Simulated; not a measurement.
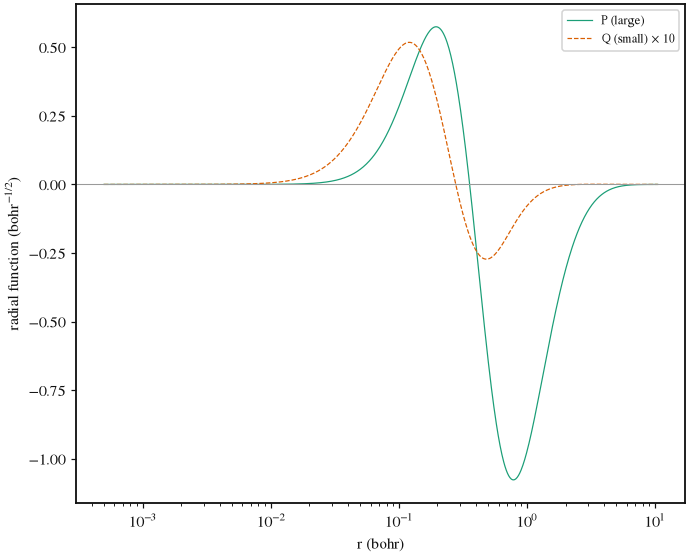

Md⁺ (Z = 101, 100 electrons) in the configuration [Rn] 5f13 7s1 (5f5/2: 6, 5f7/2: 7). Theory: Dirac Kohn-Sham, Slater X-alpha with alpha = 0.945, spin-unpolarised, spherical densities, point nucleus (computed with the in-house radial solver).

```
Z 101
configuration [Rn] 5f13 7s1
relativity Dirac
functional xalpha 0.945
spin unpolarised
j_filling energy
nucleus point
c 137.035999084
```

The plot shows the large and small radial components of the 5f5/2 spinor.

Question: Read the plot.

Answer: The spinor has κ = 3: the large component has l = 3 and 1 radial node (r = 0.357 bohr), the small one has l = 2. The small component carries 0.059 % of the norm; ⟨r⟩ = 1.02 bohr and the eigenvalue is −18.3 eV.

The run behind this needed 0.22 s of wall time on one thread (processor not recorded).
